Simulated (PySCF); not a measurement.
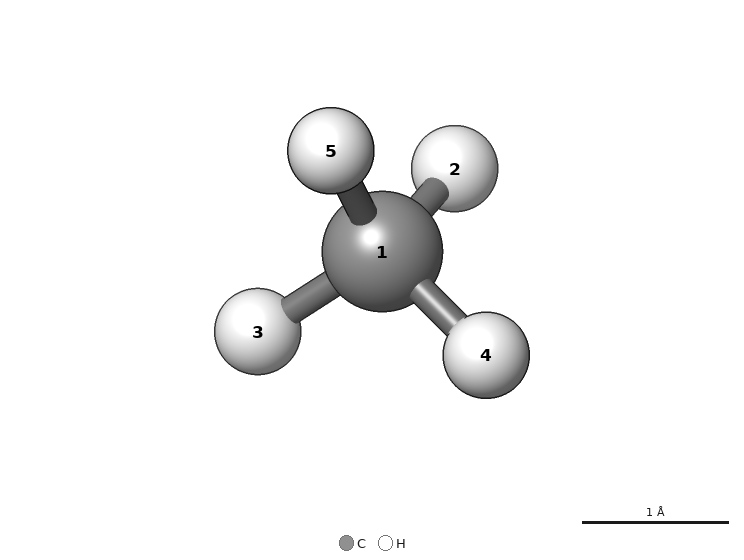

Computed geometry: PBE0-D3(BJ)/def2-SVP optimisation. No frequency run is at hand to confirm it as a minimum.

Give these bond angles: H2–C1–H3.

```csv
angle,degrees
H2–C1–H3,109.5
```

Run time: the PBE0-D3(BJ)/def2-SVP geometry optimisation behind this (5 atoms in its input) took 1.5 s of wall time on one thread (processor not recorded).
